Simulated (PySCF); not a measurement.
```xyz
13
charge 0, multiplicity 1
C    -2.3020   -0.4652    0.1250
C    -0.9158    0.1594   -0.1738
C    -0.1947    1.2770   -0.5595
P     0.8099   -0.0654   -0.6974
C     2.3067   -0.2220    0.4903
O     1.3053   -0.4084   -2.0423
H    -3.2367    0.2885   -0.2272
H    -2.3868   -0.4745    1.2555
H    -2.1528   -1.5877   -0.4369
H    -0.4404    2.3025   -0.5288
H     2.2489    0.4380    1.4429
H     3.1237    0.2146   -0.2031
H     2.4978   -1.2753    0.7061
```

Geometry: a distorted geometry made from a computed GFN2-xTB structure, not a minimum.

What structure does this define?

Formula C4H7OP. Its SMILES string is `CC1=C[P@]1(C)=O`. Independent rings (smallest set): 1 of 3 members. Among its groups: alkene. Coordination, clear cases only: 2 C tetrahedral.

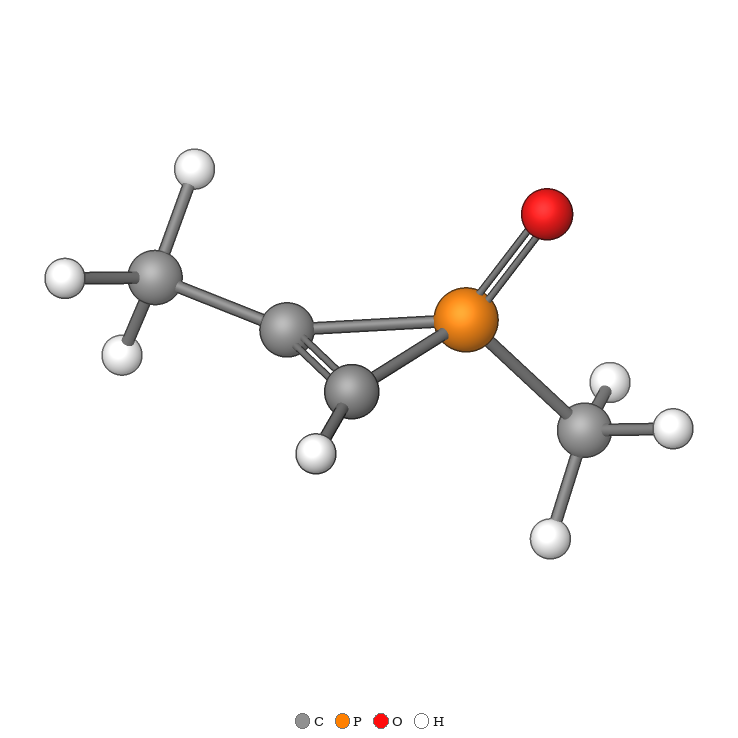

The PBE0/pcSseg-1 NMR shielding run behind this (13 atoms in its input) took 14 s on one thread (processor not recorded).
